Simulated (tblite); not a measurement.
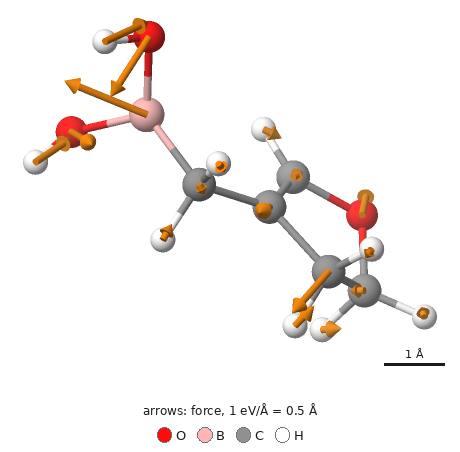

Starting geometry of C5H9BO3 with the computed forces as orange arrows. A ball-and-stick model, seen from a free direction.

Theory: GFN2-xTB geometry optimisation, gas phase in tblite 0.8.0. 

**Is this structure relaxed? If not, where do the atoms go?**

It isn't relaxed: the largest force vector, on the B atom, is 3.11 eV/Å. The final displacements have little in common with the starting forces (cosine between the two patterns 0.24). The energy falls by 2.190 eV in 214 geometry steps. The largest move after the best rigid fit is that of an H atom, 2.47 Å. By element the largest moves are H 2.47 Å, O 1.91 Å, C 1.13 Å, B 0.73 Å. Among the contacts that change: B–O 1.474 → 1.359 Å, B–O 1.459 → 1.346 Å, H–O 1.009 → 0.958 Å, C–C 1.503 → 1.539 Å. Bond angles that change, for instance: B–O–H 102.9° → 114.3°, O–C–H 123.5° → 114.7°, B–O–H 107.4° → 115.4°. Among other motions, torsion angles change about C–C by about 100°, B–O by about 80°, C–O by about 40°. Cost: 2.4 s on 1 thread of Arm Neoverse N1, with other jobs on the host.
